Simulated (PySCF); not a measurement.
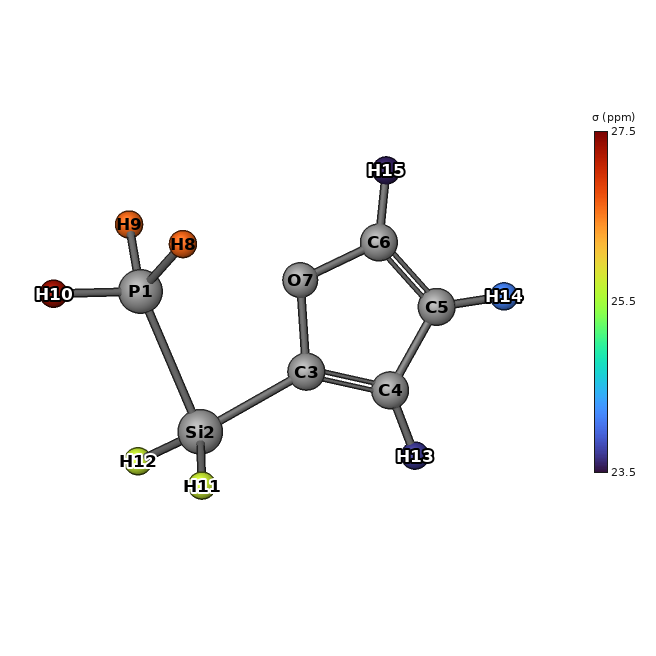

Atoms are coloured by their isotropic NMR shieldings (H only, the others grey). Charge +1, singlet. Geometry: an end point of a reaction path computed with GFN2-xTB. Properties computed with GIAO PBE0/pcSseg-1 NMR shielding, non-relativistic, gas phase (PySCF 2.14.0).

List the isotropic NMR shieldings of the H atoms.

```csv
atom,σ (ppm)
H8,26.64
H9,26.62
H10,27.30
H11,25.74
H12,25.73
H13,23.73
H14,24.17
H15,23.60
```

The PBE0/pcSseg-1 NMR shielding run behind this (15 atoms in its input) needed 18 s on one thread of Intel Xeon Platinum 8488C, with a peak memory of 0.79 GiB. The host was shared, so the time is rough.
